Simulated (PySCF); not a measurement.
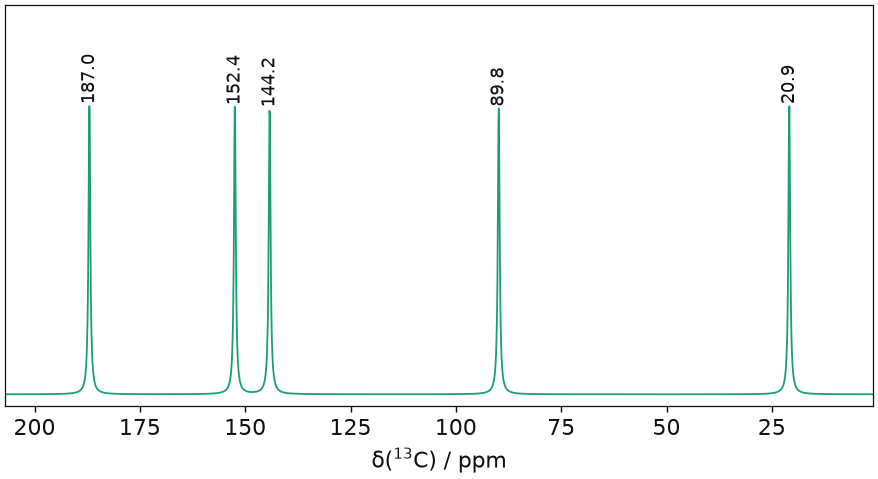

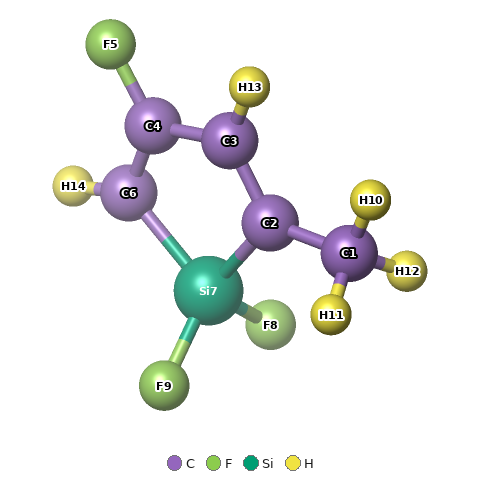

Spectrum and numbered structure of C₅H₅F₃Si, SMILES CC1=CC(F)=C[Si]1(F)F. GIAO shifts, PBE0/pcSseg-1, PySCF, at a GFN2-xTB geometry (no frequency check), against TMS for ¹³C computed at the same level. Gas phase, fully decoupled, line heights follow the number of nuclei, widths are arbitrary (no quadrupolar broadening); values of one conformer, averaged over methyl-type rotors and exact or near symmetry.

**Assign the ¹³C signals to the numbered atoms.**

```csv
δ (ppm),nuclei,atoms
187.0,1,C4
152.4,1,C2
144.2,1,C3
89.8,1,C6
20.9,1,C1
```

Note: the tight-binding geometry is rougher than a DFT one and adds to the error.

Timing: the PBE0/pcSseg-1 NMR shielding run behind this (14 atoms in its input) took 59 s of wall time on one thread of Arm Neoverse N1, with a peak memory of 0.84 GiB. The host was shared with other jobs, which can slow a run.
